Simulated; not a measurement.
# Nudged elastic band, with input and output: AlN₃H₈ (part 2 of 2)

AlN₃H₈; RKS PBE-D4/def2-SVP. It belongs to a series of runs on one base structure; here: band between the two ends.

Geometry of the input (Å):
```
Al -0.0120  0.0355  0.0881
H  -0.1107  -0.9938  1.3310
N  1.5835  0.2308  -0.8047
H  2.4108  -0.2686  -0.4618
H  1.6185  0.1887  -1.8285
N  -1.5140  0.3536  -0.9166
H  -2.3909  -0.1217  -0.6822
H  -1.4672  0.4077  -1.9389
N  0.0556  1.8748  1.0696
H  0.9250  2.3056  0.7182
H  -0.7445  2.4053  0.6921
H  0.0404  1.9269  2.0967
```

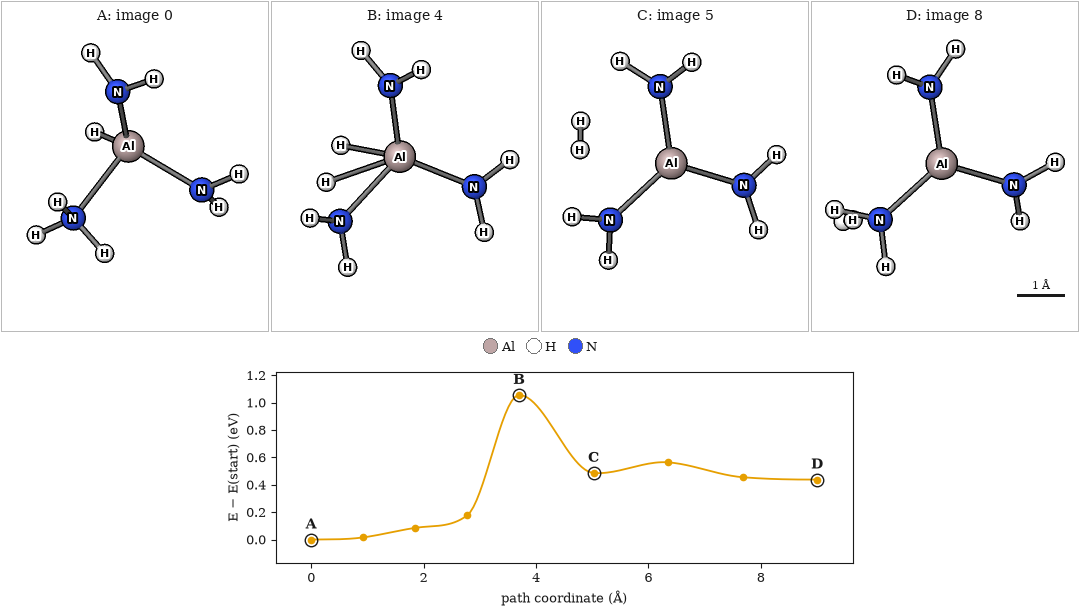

Fig. 1: Images of the last band (counted from 0; ball-and-stick, seen at a tilt) above the energy along the path; the line is a cubic interpolation that uses the forces. The highest image is number 4, 1.056 eV above the start and 0.617 eV above the end (the climbing image); the end lies 0.438 eV above the start. A further maximum stands at image 6, 0.564 eV from the start, so the path isn't one elementary step. The path is 9.00 Å long. The band converged in 20 iterations.

```
Total energy: -11183.90228061 eV, -411.0008280913 hartree
Atom 0 at     0.029706     0.484969    -0.175245 Å, force     0.001550    -0.004597    -0.001352 eV/Å
Atom 1 at    -0.257106    -0.090958     1.580218 Å, force    -0.005882    -0.002631     0.000920 eV/Å
Atom 2 at     1.597078     0.082035    -0.947354 Å, force     0.000935     0.002376    -0.000205 eV/Å
Atom 3 at     1.783759    -0.808944    -1.412213 Å, force    -0.000482    -0.000495     0.000260 eV/Å
Atom 4 at     2.478243     0.576415    -0.794675 Å, force    -0.000165    -0.000116    -0.000782 eV/Å
Atom 5 at    -1.551650     0.075902    -0.920347 Å, force    -0.000166     0.000994     0.001457 eV/Å
Atom 6 at    -2.310178    -0.400093    -0.428630 Å, force     0.000865     0.000590    -0.001179 eV/Å
Atom 7 at    -1.716618     0.039582    -1.928139 Å, force     0.000556     0.000189     0.001216 eV/Å
Atom 8 at     0.125195     2.095630     0.865555 Å, force    -0.005998     0.008012    -0.001804 eV/Å
Atom 9 at     0.999973     2.586728     1.085686 Å, force    -0.000515    -0.003840     0.001044 eV/Å
Atom 10 at    -0.643838     2.775447     0.826391 Å, force     0.001039    -0.001610    -0.000876 eV/Å
Atom 11 at    -0.139968     0.928188     1.611554 Å, force     0.008265     0.001128     0.001300 eV/Å
Dipole moment:     0.097467     0.265377    -0.001994 e Å
this run last wrote the band of iteration 20 to [file]
```

**The last band as extended XYZ (Å, eV, eV/Å)**
```
12
Properties=species:S:1:pos:R:3:forces:R:3 image=0 energy=-11184.95784
Al   -0.0120    0.0355    0.0881    0.0024   0.0012  -0.0156
H    -0.1107   -0.9938    1.3310   -0.0044   0.0071   0.0101
N     1.5835    0.2308   -0.8047    0.0258   0.0001  -0.0035
H     2.4108   -0.2686   -0.4618    0.0015   0.0069  -0.0038
H     1.6185    0.1887   -1.8285   -0.0173  -0.0053   0.0083
N    -1.5140    0.3536   -0.9166   -0.0153   0.0107  -0.0019
H    -2.3909   -0.1217   -0.6822   -0.0022  -0.0016   0.0009
H    -1.4672    0.4077   -1.9389    0.0104  -0.0016   0.0010
N     0.0556    1.8748    1.0696   -0.0042   0.0260   0.0000
H     0.9250    2.3056    0.7182   -0.0130  -0.0149   0.0101
H    -0.7445    2.4053    0.6921    0.0139  -0.0280   0.0072
H     0.0404    1.9269    2.0967    0.0023  -0.0006  -0.0128
12
Properties=species:S:1:pos:R:3:forces:R:3 image=1 energy=-11184.94192
Al   -0.0063    0.0485    0.0876    0.0000  -0.0026   0.0006
H    -0.0735   -0.9335    1.3700    0.0085  -0.0105  -0.0050
N     1.6414    0.1751   -0.7142   -0.0004   0.0104   0.0015
H     2.2036   -0.6767   -0.8106    0.0177   0.0067   0.0345
H     1.7900    0.7222   -1.5687   -0.0267  -0.0106  -0.0361
N    -1.5199    0.2958   -0.9216    0.0019   0.0084  -0.0024
H    -2.4139   -0.0968   -0.6085   -0.0036   0.0189  -0.0018
H    -1.4783    0.1705   -1.9378    0.0069  -0.0092  -0.0041
N     0.0441    1.9130    1.0166   -0.0035  -0.0033   0.0037
H     0.9701    2.3146    0.8091   -0.0003  -0.0134  -0.0020
H    -0.6856    2.5112    0.6031   -0.0005   0.0019   0.0049
H    -0.0769    1.9011    2.0377    0.0000   0.0032   0.0064
12
Properties=species:S:1:pos:R:3:forces:R:3 image=2 energy=-11184.87210
Al    0.0094    0.0534    0.0809   -0.0006  -0.0114   0.0090
H    -0.1898   -0.8037    1.4394   -0.0004  -0.0291  -0.0021
N     1.6435    0.0498   -0.7364    0.0057  -0.0085   0.0206
H     1.9634   -0.7636   -1.2697    0.0134  -0.0028   0.0180
H     2.1451    0.8672   -1.0912   -0.0255   0.0242  -0.0336
N    -1.5467    0.2071   -0.8692   -0.0003   0.0099   0.0066
H    -2.3669   -0.3417   -0.5925   -0.0040   0.0119  -0.0066
H    -1.5612    0.3012   -1.8892    0.0109   0.0140   0.0033
N     0.0961    1.9504    0.9467   -0.0006  -0.0078   0.0013
H     0.9691    2.4856    0.8430   -0.0001  -0.0072  -0.0144
H    -0.6819    2.4959    0.5469   -0.0011  -0.0152  -0.0123
H    -0.0854    1.8433    1.9543    0.0024   0.0220   0.0103
12
Properties=species:S:1:pos:R:3:forces:R:3 image=3 energy=-11184.78126
Al    0.0154    0.1775   -0.0245   -0.0055  -0.1406   0.0729
H    -0.1833   -0.4759    1.4675    0.0305  -0.1713  -0.0505
N     1.5601    0.1404   -0.9915   -0.0181   0.0214  -0.0212
H     1.8020   -0.7230   -1.4884    0.0011   0.0294  -0.0327
H     2.4391    0.5832   -0.7102   -0.0188  -0.0067   0.0374
N    -1.5596    0.0934   -0.9160   -0.0091   0.0134   0.0049
H    -2.3275   -0.4567   -0.5217   -0.0118  -0.0174  -0.0395
H    -1.6790    0.1547   -1.9297    0.0153   0.0556  -0.0003
N     0.1063    2.0287    0.9272   -0.0025  -0.0261   0.0248
H     0.9838    2.5596    1.0131   -0.0003  -0.0141  -0.0353
H    -0.6576    2.6808    0.7015    0.0013  -0.0377  -0.0582
H    -0.1051    1.5822    1.8355    0.0179   0.2942   0.0977
12
Properties=species:S:1:pos:R:3:forces:R:3 image=4 energy=-11183.90224
Al    0.0297    0.4850   -0.1752    0.0015  -0.0046  -0.0014
H    -0.2571   -0.0910    1.5802   -0.0059  -0.0026   0.0009
N     1.5971    0.0820   -0.9474    0.0009   0.0024  -0.0002
H     1.7838   -0.8089   -1.4122   -0.0005  -0.0005   0.0003
H     2.4782    0.5764   -0.7947   -0.0002  -0.0001  -0.0008
N    -1.5516    0.0759   -0.9203   -0.0002   0.0010   0.0015
H    -2.3102   -0.4001   -0.4286    0.0009   0.0006  -0.0012
H    -1.7166    0.0396   -1.9281    0.0006   0.0002   0.0012
N     0.1252    2.0956    0.8656   -0.0060   0.0080  -0.0018
H     1.0000    2.5867    1.0857   -0.0005  -0.0038   0.0010
H    -0.6438    2.7754    0.8264    0.0010  -0.0016  -0.0009
H    -0.1400    0.9282    1.6116    0.0083   0.0011   0.0013
12
Properties=species:S:1:pos:R:3:forces:R:3 image=5 energy=-11184.47148
Al    0.1179    0.8196   -0.4911    0.0262   0.0162  -0.0319
H    -0.5380   -0.3365    2.2309   -0.0129  -0.0390   0.0620
N     1.6528    0.1586   -1.1211    0.0071  -0.0085  -0.0133
H     1.7555   -0.7786   -1.5137    0.0046   0.0050  -0.0037
H     2.5570    0.6325   -1.1076    0.0039   0.0064  -0.0183
N    -1.4452    0.0845   -0.9573    0.0219   0.0351   0.0159
H    -2.2400   -0.0393   -0.3288   -0.0278   0.0408  -0.0162
H    -1.6902   -0.2305   -1.8966    0.0079  -0.0500   0.0124
N     0.1845    2.2378    0.6060   -0.0077   0.0441   0.0037
H     1.0109    2.5639    1.1109    0.0018  -0.0082  -0.0157
H    -0.6097    2.8448    0.8170   -0.0047  -0.0071  -0.0091
H    -0.3609    0.3882    2.0142   -0.0202  -0.0348   0.0141
12
Properties=species:S:1:pos:R:3:forces:R:3 image=6 energy=-11184.39392
Al    0.0975    0.8236   -0.5128    0.0131   0.0112   0.0039
H    -0.4963   -0.2888    2.4511    0.0030   0.0073   0.0135
N     1.6286    0.0925   -1.0760   -0.0042  -0.0231  -0.0089
H     1.6727   -0.7295   -1.6809   -0.0023   0.0059  -0.0030
H     2.5742    0.4182   -0.8667   -0.0078   0.0007   0.0163
N    -1.5306    0.1586   -0.9052    0.0393   0.0095   0.0165
H    -1.8203   -0.7761   -0.6095   -0.0136  -0.0193  -0.0284
H    -2.0442    0.4102   -1.7520   -0.0227   0.0044  -0.0025
N     0.2029    2.2975    0.4970   -0.0092   0.0176   0.0137
H     1.0465    2.7923    0.7915   -0.0003  -0.0018  -0.0158
H    -0.6241    2.7516    0.8893   -0.0027  -0.0015  -0.0051
H    -0.3123    0.3949    2.1371    0.0075  -0.0110  -0.0003
12
Properties=species:S:1:pos:R:3:forces:R:3 image=7 energy=-11184.50250
Al    0.0628    0.7881   -0.5797    0.0002   0.0078  -0.0087
H    -0.2042   -0.0998    2.7947    0.0087   0.0080   0.0088
N     1.5937   -0.0063   -1.0453   -0.0003  -0.0056   0.0006
H     1.6956   -0.6695   -1.8146    0.0016   0.0016  -0.0019
H     2.4975    0.1386   -0.5930   -0.0023  -0.0082   0.0099
N    -1.5052    0.1516   -1.1546    0.0017  -0.0046  -0.0063
H    -1.6810   -0.8202   -1.4134    0.0038  -0.0016  -0.0246
H    -2.3657    0.6928   -1.2454   -0.0085   0.0075   0.0153
N     0.1138    2.2388    0.4729   -0.0022  -0.0039   0.0020
H     0.9448    2.7980    0.6730   -0.0045  -0.0004  -0.0036
H    -0.6944    2.6402    0.9513   -0.0028  -0.0048   0.0016
H    -0.0629    0.4926    2.3169    0.0046   0.0041   0.0068
12
Properties=species:S:1:pos:R:3:forces:R:3 image=8 energy=-11184.51971
Al   -0.0278    0.7431   -0.6562   -0.0031   0.0037   0.0001
H     0.3857    0.2282    3.2473   -0.0008   0.0090  -0.0169
N     1.5102   -0.0801   -1.0404    0.0049  -0.0011   0.0037
H     1.6922   -0.6308   -1.8805    0.0001   0.0006   0.0018
H     2.3333   -0.0896   -0.4360   -0.0047  -0.0009  -0.0046
N    -1.5496    0.2612   -1.4591    0.0013   0.0026   0.0028
H    -1.7078   -0.6335   -1.9250   -0.0005  -0.0020  -0.0013
H    -2.3895    0.8379   -1.5262    0.0019  -0.0001   0.0004
N    -0.0406    2.0552    0.5668    0.0041  -0.0034  -0.0030
H     0.7767    2.5962    0.8543   -0.0010   0.0003   0.0002
H    -0.8749    2.4256    1.0250   -0.0032  -0.0001   0.0011
H     0.2867    0.6314    2.5927    0.0007  -0.0085   0.0157
```

**Key numbers**

```csv
quantity,value
outcome,converged
"highest image above the start",1.056 eV
"highest image above the end",0.618 eV
wall time,3.3 min (CPU time 6.3 min)
peak memory,0.14 GiB
```

Whether the highest image is a saddle point, and of what order, was not checked.

Hardware used: 2 threads of Arm Neoverse V2. The host was shared, and the program was a development build.
